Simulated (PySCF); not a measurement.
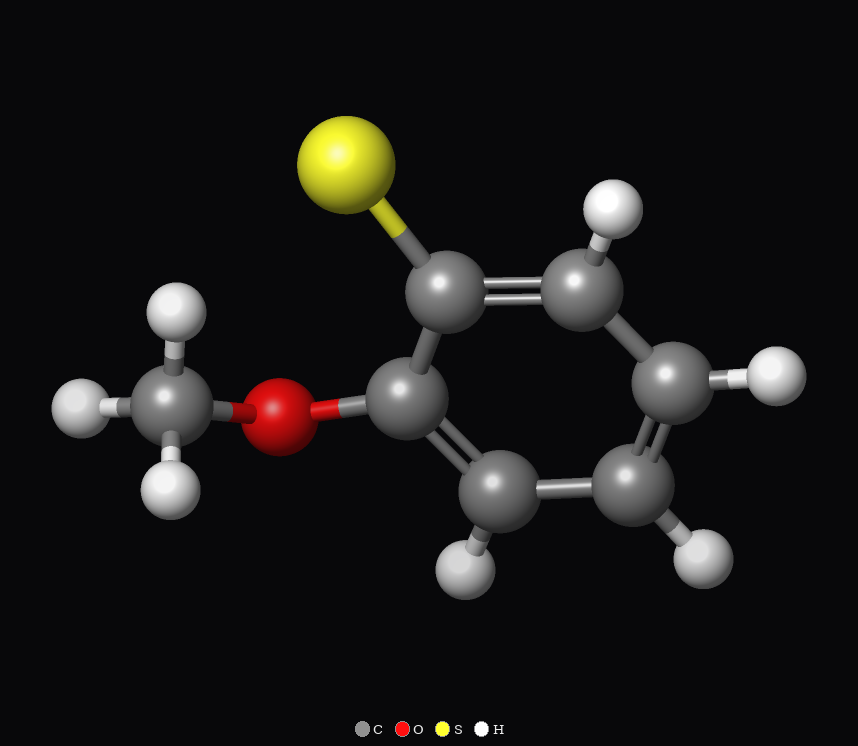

The species has charge −1 and is a spin singlet. The computed structure is the end point of a GFN2-xTB optimisation. No frequency run is at hand to confirm it as a minimum. Method: PBE0/def2-SVPD, gas phase (PySCF 2.14.0).

Question: Estimate the HOMO energy (Kohn–Sham orbital).

Answer: −0.72 eV.

Question: Estimate the mean static polarisability.

Answer: 129.0 bohr³.

Time and hardware: the TDDFT PBE0/def2-SVPD run behind this (16 atoms in its input) took 78 s on one thread of Arm Neoverse N1, with a peak memory of 0.97 GiB. The host was shared, so the time is rough.
